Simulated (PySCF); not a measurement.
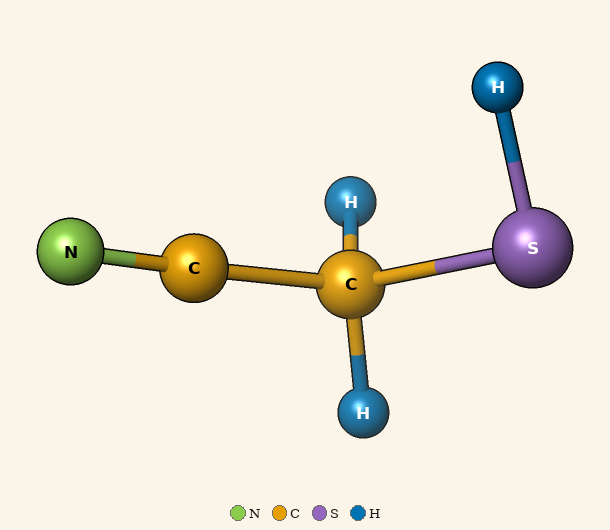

The geometry was computed by an optimisation with PBE0-D3(BJ)/def2-SVP. No frequency run is at hand to confirm it as a minimum. Method: CAM-B3LYP/def2-SVPD, gas phase (PySCF 2.14.0). Excitations: vertical, linear response.

Give the HOMO energy (Kohn–Sham orbital) at this level.

−9.13 eV.

What is the lowest vertical singlet excitation?

5.47 eV.

What is the LUMO energy (Kohn–Sham orbital)?

0.35 eV.

Estimate the brightest of the 6 lowest singlets.

7.74 eV.

The TDDFT CAM-B3LYP/def2-SVPD run behind this (7 atoms in its input) took 6.4 s on one thread of Intel Xeon at 2.6 GHz, with a peak memory of 0.5 GiB. The host was shared with other jobs.
